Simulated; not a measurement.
```sh
dft run in.yaml --threads 2 --pin off --events-out ev --progress --plain --max-ram 4352MiB
```

```yaml
crystal:
  periodic: [false, false, false]
  atoms:
    - {symbol: C, position_ang: [-0.519951, 0.384250, -0.519746]}
    - {symbol: Si, position_ang: [0.670847, 0.179127, 0.742312]}
    - {symbol: F, position_ang: [0.915505, 1.728223, 1.357845]}
    - {symbol: H, position_ang: [-0.995196, 1.317483, -0.831633]}
    - {symbol: H, position_ang: [-0.850494, -0.493258, -1.080227]}
basis:
  gaussian: {orbitals: "def2-TZVPPD.json"}
total_charge: -1
hamiltonian: {xc: {name: wB97M-V}}
```

What structure does this define?

The species is CH2FSi(-). The point group is Cs. All atoms lie on one plane. Coordination: 1 C trigonal planar; 1 Si bent.

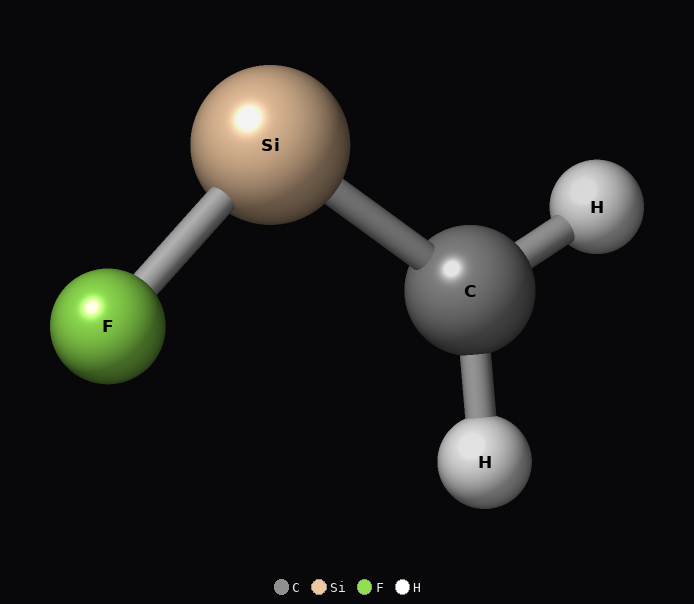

Timing: the wB97M-V/def2-TZVPPD run behind this (5 atoms in its input) took 5 s on 2 threads of Arm Neoverse V2. The host was shared, and the program was a development build.
